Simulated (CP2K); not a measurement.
# Nitrogen trifluoride: bond lengths and angles

Nitrogen trifluoride (NF₃), its geometry optimised with PBE in CP2K.

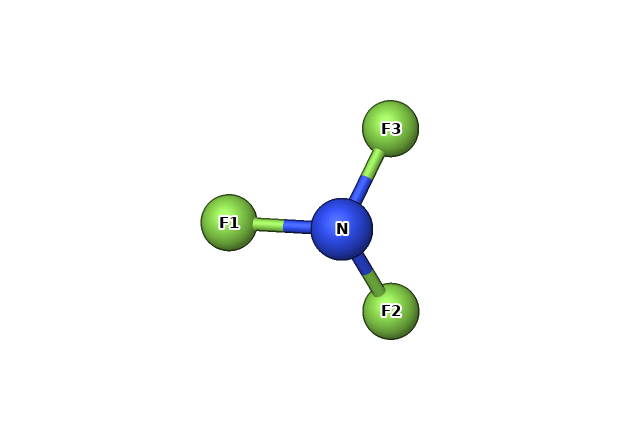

The atoms don't lie in one plane.

```
bond  length (Å)
F1–N       1.418
N–F2       1.410
N–F3       1.408
```

| angle | degrees |
| --- | --- |
| F1–N–F2 | 102.1 |
| F1–N–F3 | 102.2 |
| F2–N–F3 | 101.2 |

The run (CP2K, relaxation, PBE, F3N, 4 atoms, basis TZV2P-MOLOPT) took 67 s on 2 threads of Arm Neoverse V1, shared host.
